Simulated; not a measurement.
Frequency calculation, with input and output: LiF

- system: LiF
- method: MP2/cc-pVTZ, RHF

The geometry was optimised with MP2/cc-pVTZ. Figures and captions count atoms from 1; the log counts them from 0 in places.

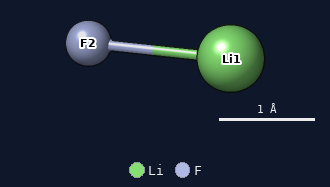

The input geometry (ball-and-stick view, seen at a tilt; atoms are numbered from 1 in the order of the input). Sticks mark near contacts.

The input:
```yaml
crystal:
  periodic: [false, false, false]
  atoms:
    - {symbol: Li, position_ang: [-0.675341, 0.221956, -0.350615]}
    - {symbol: F, position_ang: [0.675341, -0.221956, 0.350615]}
basis:
  gaussian: {orbitals: cc-pVTZ}
magnetization: {spin_polarized: false, initial_magnetization: 0}
correlation: {method: mp2}
phonons: {temperatures: {t_min: 298.15, t_max: 298.15, t_step: 1}}
```

Launched with:
```bash
dft run run.yaml --threads 1 --pin off --max-ram 3480MiB --events-out events.jsonl --progress --plain --runs-dir runs
```

What the program printed:
```
Functional definition: HF
  name "HF"
  exchange = exact_x
  correlation = 0
these checks for a lower state are left out or cut short: cluster_reference
408 factors; integrals over basis functions are off by at most 4.7e-4 eV
mean field evaluation 1: about -2908.6478 eV, gradient 3.9e1 eV
mean field evaluation 2: about -2908.6482 eV, gradient 3.9e1 eV
mean field evaluation 4: about -2911.0720 eV, gradient 1.3e0 eV
mean field evaluation 8: about -2911.0745 eV, gradient 3.3e-4 eV
mean field -2911.07450069 eV, -106.9800147033 hartree, gradient 1.6e-6 eV, S^2 0.000000; 0 other end points of the search recorded, 0 dependent functions left out
1 core orbitals not correlated: weight in the atoms' cores, before any rotation towards them, 1.000 or more for the frozen orbitals, at most 0.000 for the correlated occupied ones
reference -2911.07450069 eV, -106.9800147033 hartree; 5, 5 occupied and 54, 54 virtual orbitals, 408 factors
second order -7.93046564 eV of doubles, -0.00000000 eV of singles
the calculation of the forces begins
these checks for a lower state are left out or cut short: starts, cluster_reference, orbital_swaps, neighbouring_geometries, increment
408 factors; integrals over basis functions are off by at most 4.7e-4 eV
mean field evaluation 16: about -2911.0745 eV, gradient 1.1e-5 eV
mean field -2911.07450013 eV, -106.9800146827 hartree, gradient 5.6e-7 eV, S^2 0.000000; 0 other end points of the search recorded, 0 dependent functions left out
[... from here on the field's lines of each further geometry are left out, up to the last ...]
1 core orbitals not correlated: weight in the atoms' cores, before any rotation towards them, 1.000 or more for the frozen orbitals, at most 0.000 for the correlated occupied ones
reference -2911.07374266 eV, -106.9799868460 hartree; 5, 5 occupied and 54, 54 virtual orbitals, 408 factors
second order -7.93117646 eV of doubles, -0.00000000 eV of singles
the calculation of the forces begins
these checks for a lower state are left out or cut short: starts, cluster_reference, orbital_swaps, neighbouring_geometries, increment
408 factors; integrals over basis functions are off by at most 4.7e-4 eV
mean field -2911.07516525 eV, -106.9800391254 hartree, gradient 6.5e-7 eV, S^2 0.000000; 0 other end points of the search recorded, 0 dependent functions left out
1 core orbitals not correlated: weight in the atoms' cores, before any rotation towards them, 1.000 or more for the frozen orbitals, at most 0.000 for the correlated occupied ones
reference -2911.07516525 eV, -106.9800391254 hartree; 5, 5 occupied and 54, 54 virtual orbitals, 408 factors
second order -7.92975284 eV of doubles, -0.00000000 eV of singles
the calculation of the forces begins
Total energy: -2919.00496633 eV, -107.2714539399 hartree
Atom 0 at    -0.675341     0.221956    -0.350615 Å, force    -0.000107     0.000035    -0.000055 eV/Å
Atom 1 at     0.675341    -0.221956     0.350615 Å, force     0.000107    -0.000035     0.000055 eV/Å
Dipole moment:    -1.120341     0.368209    -0.581645 e Å
Vibrations: 903.92 cm⁻¹, zero-point energy 0.056036 eV
Checks for a lower state left out: cluster_reference
```

Results in brief:

- outcome: converged
- total energy: −107.271454 hartree
- SCF energy: −106.980015 hartree
- MP2 energy: −107.271454 hartree
- correlation energy: −0.291439 hartree
- basis functions: 60
- largest force: 0.000 eV/Å
- SCF solution under orbital rotations: stable
- zero-point energy: 0.002059 hartree
- wavenumbers, lowest and highest: 904 cm⁻¹
- hardware: 1 thread of Arm Neoverse V1, 24 GiB of memory available, shared host
- wall time: 4.5 s
- peak memory: 0.093 GiB
